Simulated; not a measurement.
**C$_{7}$H$_{10}$F$_{3}$InO$_{2}$ (SMILES CC1=CC(C(F)(F)F)=[O+][In-]([CH3])([CH3])[O]1): density, localisation and related maps**

Input file:

```
crystal:
  periodic: [false, false, false]
  atoms:
    - {symbol: C, position_ang: [-1.111867, -2.842775, 0.724160]}
    - {symbol: C, position_ang: [-0.640088, -1.464803, 0.371103]}
    - {symbol: C, position_ang: [-1.602692, -0.492592, 0.027389]}
    - {symbol: C, position_ang: [-1.320409, 0.816730, -0.321208]}
    - {symbol: C, position_ang: [-2.499002, 1.743537, -0.667158]}
    - {symbol: F, position_ang: [-3.688052, 1.141401, -0.584655]}
    - {symbol: F, position_ang: [-2.517920, 2.789100, 0.160943]}
    - {symbol: F, position_ang: [-2.367055, 2.206979, -1.911035]}
    - {symbol: O, position_ang: [-0.212755, 1.404289, -0.406464]}
    - {symbol: In, position_ang: [1.757731, 0.529007, -0.025580]}
    - {symbol: C, position_ang: [2.525065, 0.160930, -1.980749]}
    - {symbol: C, position_ang: [2.265109, 1.258440, 1.912740]}
    - {symbol: O, position_ang: [0.603405, -1.283859, 0.409291]}
    - {symbol: H, position_ang: [-0.750100, -3.096109, 1.723310]}
    - {symbol: H, position_ang: [-0.662736, -3.557857, 0.030612]}
    - {symbol: H, position_ang: [-2.195648, -2.938232, 0.692590]}
    - {symbol: H, position_ang: [-2.638792, -0.792624, 0.038123]}
    - {symbol: H, position_ang: [3.504360, 0.614919, -2.130808]}
    - {symbol: H, position_ang: [1.827573, 0.568979, -2.713461]}
    - {symbol: H, position_ang: [2.607105, -0.915945, -2.135754]}
    - {symbol: H, position_ang: [1.490656, 1.953470, 2.239804]}
    - {symbol: H, position_ang: [3.227820, 1.769079, 1.921200]}
    - {symbol: H, position_ang: [2.303092, 0.420937, 2.611006]}
basis:
  gaussian: {orbitals: def2-TZVPP}
hamiltonian: {xc: pbe0, dispersion: d4}
output: {orbitals: {seedname: orbitals}}
```

Run with:

```sh
dft run in.yaml --threads 11 --pin off --events-out ev --progress --plain --max-ram 120832MiB --backend cuda --devices 0, --max-vram 75GiB
```

Geometry: PBE0-D4/def2-TZVP; core potentials replace the inner electrons of In.

Method: RKS PBE0-D4/def2-TZVPP.

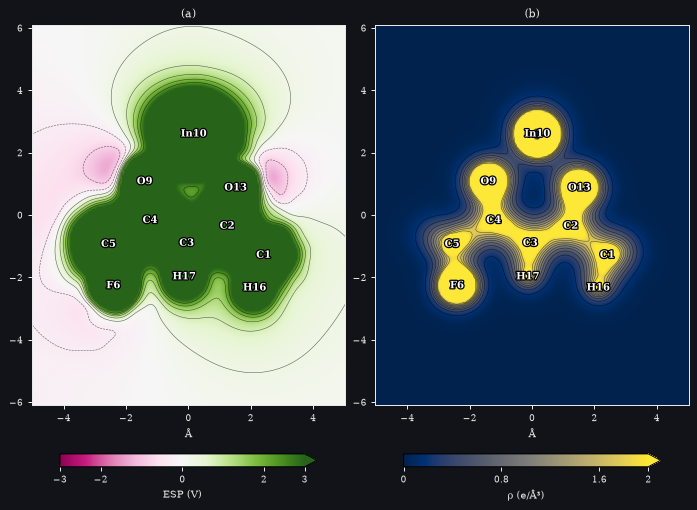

Figure 1. (a) molecular electrostatic potential; (b) electron density on the plane of atoms C2, C1 and H16.

Q: Describe what can be read from this map.

A:
- The section cuts through C, F, O, In and H sites.
- C–O (1.26 Å): ρ is about 3 e/Å³ halfway.
- C–F (1.34 Å): the density is about 2.4 e/Å³ at the midpoint.
- C–C (1.38 Å): ρ at the midpoint is about 2.2 e/Å³.
- In–O (2.19 Å): ρ is about 0.47 e/Å³ halfway.
- C–H (1.08 Å): ρ is about 2.1 e/Å³ halfway.
- In this plane, outside the dense part of the molecule, the potential is most negative (−1.3 V) near O13.

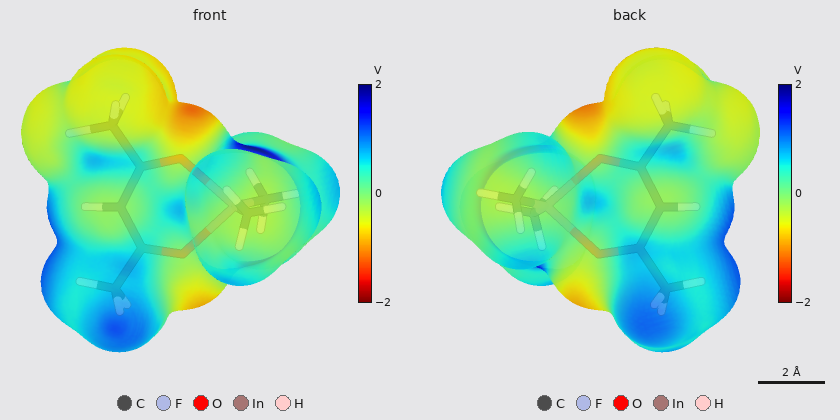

Figure 2. The electrostatic potential painted on the density surface at 0.002 e/bohr³, seen from the front and from behind; the colour scale runs from red (negative) to blue (positive).

Q: Where is the surface potential most negative and most positive?

A: The most negative region (about −1.1 V, or −25 kcal/mol for a unit charge) lies over O9, the most positive (about +1.8 V, or +42 kcal/mol for a unit charge) over In10. O9 is a likely acceptor of a hydrogen bond.

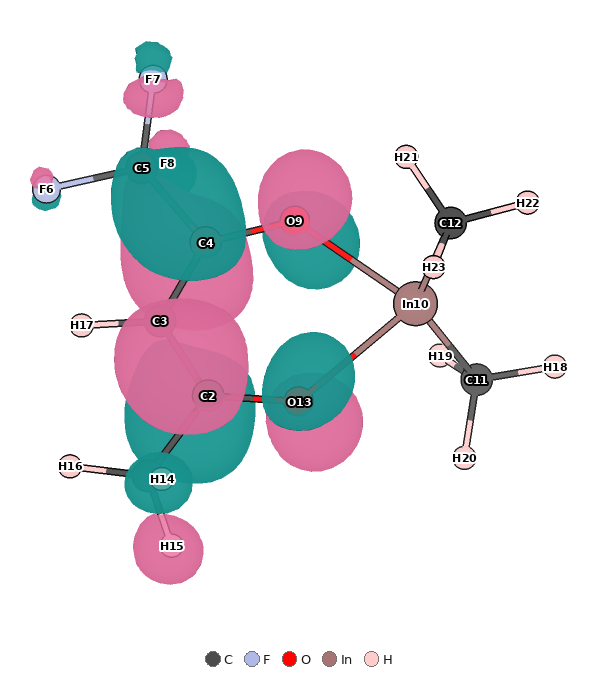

Figure 3. One frontier orbital at ±0.1 Å⁻³ᐟ² (teal and pink are the two phases), seen at an oblique angle.

Q: Which orbital is it: HOMO or LUMO?

A: The LUMO, at −1.95 eV. Its weight (Hirshfeld) is mainly on C4 (about 25 %), C2 (about 25 %), O9 (about 15 %), O13 (about 15 %) and C3 (about 10 %).

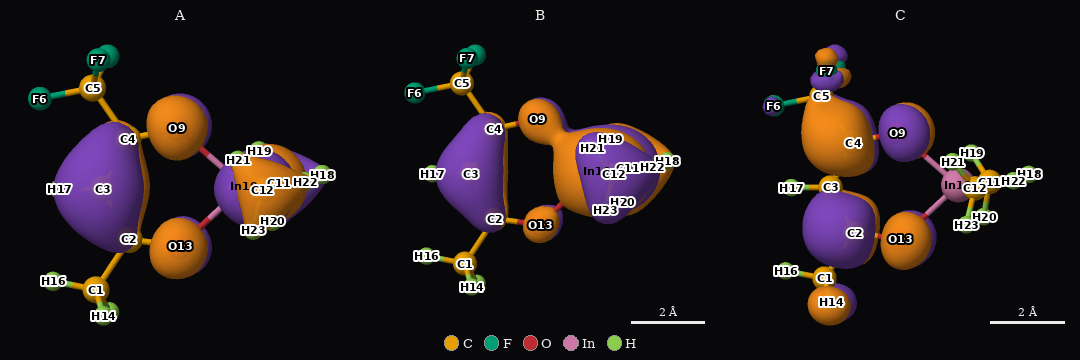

Figure 4. Three frontier orbitals at ±0.08 Å⁻³ᐟ² (orange and purple are the two phases), in no order.

Q: Order the three orbitals by energy and name them.

A: B is the HOMO−1 (−7.81 eV). By Hirshfeld shares it lies mainly on C11 (about 20 %), C12 (about 20 %), In10 (about 15 %) and C3 (about 15 %). A is the HOMO (−7.08 eV). By Hirshfeld shares it lies mainly on C3 (about 25 %), O9 (about 15 %), O13 (about 10 %), C12 (about 10 %), C11 (about 10 %) and C4 (about 10 %). C is the LUMO (−1.95 eV). By Hirshfeld shares it lies mainly on C4 (about 25 %), C2 (about 25 %), O9 (about 15 %), O13 (about 15 %) and C3 (about 10 %).

Q: What is the HOMO–LUMO gap?

A: 5.13 eV between the orbital energies.

The PBE0-D4/def2-TZVPP single point behind this (23 atoms in its input) took 2.1 s of wall time on one NVIDIA H100 GPU, with 11 threads of AMD EPYC 7R13. The host was shared, so the time is rough. The program was a development build.
